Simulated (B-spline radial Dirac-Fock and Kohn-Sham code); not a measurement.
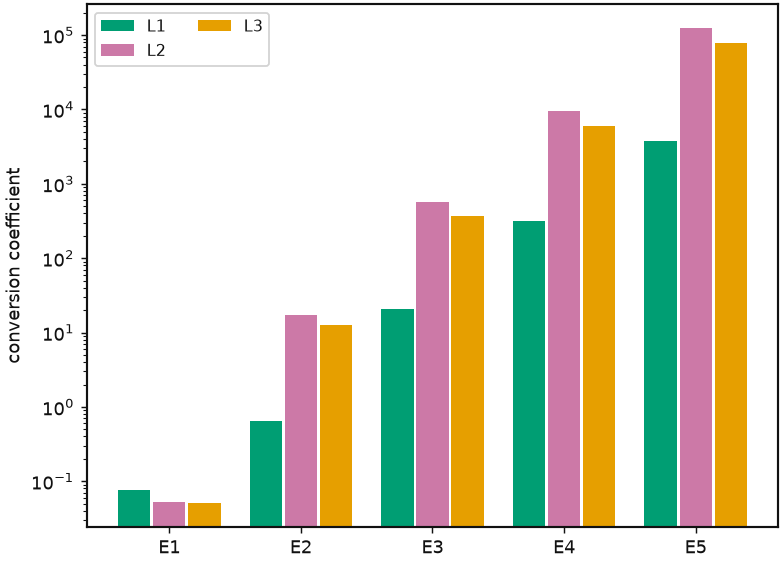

**Figure.** Internal conversion coefficients by shell for electric multipoles at a transition energy of 77.5 keV (K and L shells). Species: protactinium (Z = 91). The calculation used a Dirac–Hartree–Slater potential of the neutral atom, no hole, surface-current nucleus (a B-spline radial atomic code).

Summarise the result.

The shells shown sum to 0.181 (E1), 30.4 (E2), 961 (E3), 15900 (E4), 205000 (E5). The largest bar is L1 for E1, L2 for E2, L2 for E3, L2 for E4, L2 for E5. The K shell is closed at this energy.
